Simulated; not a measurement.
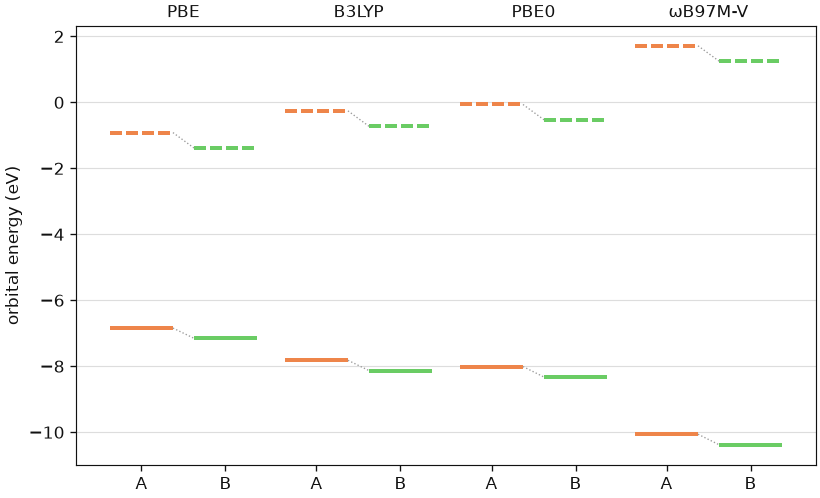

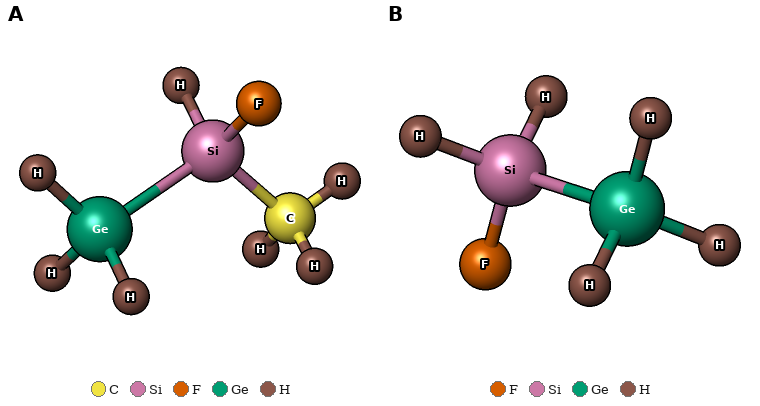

One change: A, CH₇FGeSi (SMILES C[Si@H](F)[GeH3]), becomes B, GeSiH₅F (SMILES F[SiH2][GeH3]). CH₃ on Si is replaced by H. HOMO (solid) and LUMO (dashed) computed in def2-TZVPP at PBE0-D4/def2-TZVP geometries, both minima by their frequencies, gas phase. Empty levels above zero depend strongly on the basis.

What does the change do to HOMO and LUMO?

Answer. PBE: the HOMO falls by 0.31 eV, the LUMO falls by 0.47 eV, and the separation goes from 5.93 to 5.77 eV. B3LYP: the HOMO falls by 0.31 eV, the LUMO falls by 0.47 eV, and the separation goes from 7.56 to 7.41 eV. PBE0: the HOMO falls by 0.32 eV, the LUMO falls by 0.46 eV, and the separation goes from 7.94 to 7.80 eV. ωB97M-V: the HOMO falls by 0.32 eV, the LUMO falls by 0.46 eV, and the separation goes from 11.78 to 11.63 eV.

Do the functionals agree on the effect?

Answer. They agree on the direction for both levels; the HOMO shift lies between −0.32 and −0.31 eV and the LUMO shift between −0.47 and −0.46 eV, while the separations themselves differ by up to 5.9 eV between functionals.
